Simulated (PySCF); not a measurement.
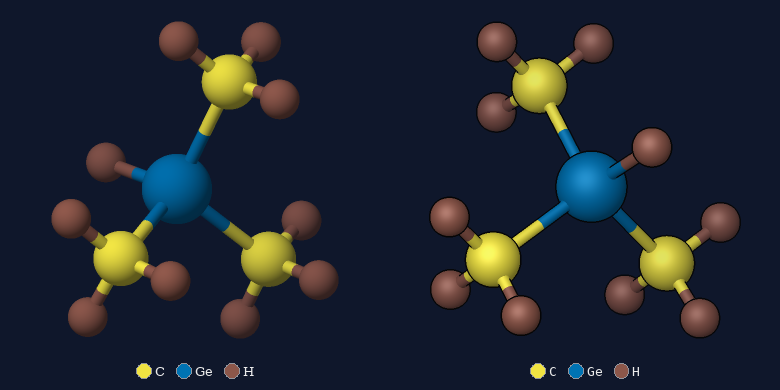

(Drawn from a calculation with PySCF.)

Two views of one molecule.

Question: Count the atoms of each element.

Answer: C3H10Ge, 14 atoms: 3 carbon, 10 hydrogen and 1 germanium.

Question: How many bonds of each kind are drawn?

Answer: 9 C–H, 3 C–Ge, 1 Ge–H.

Question: Give a SMILES string for it.

Answer: [CH3][GeH]([CH3])[CH3]

Cost: the PBE0-D3(BJ)/def2-SVP geometry optimisation behind this (14 atoms in its input) took 60 s (wall time) on one thread of Arm Neoverse N1, with a peak memory of 0.47 GiB. The host was shared, so the time is rough.
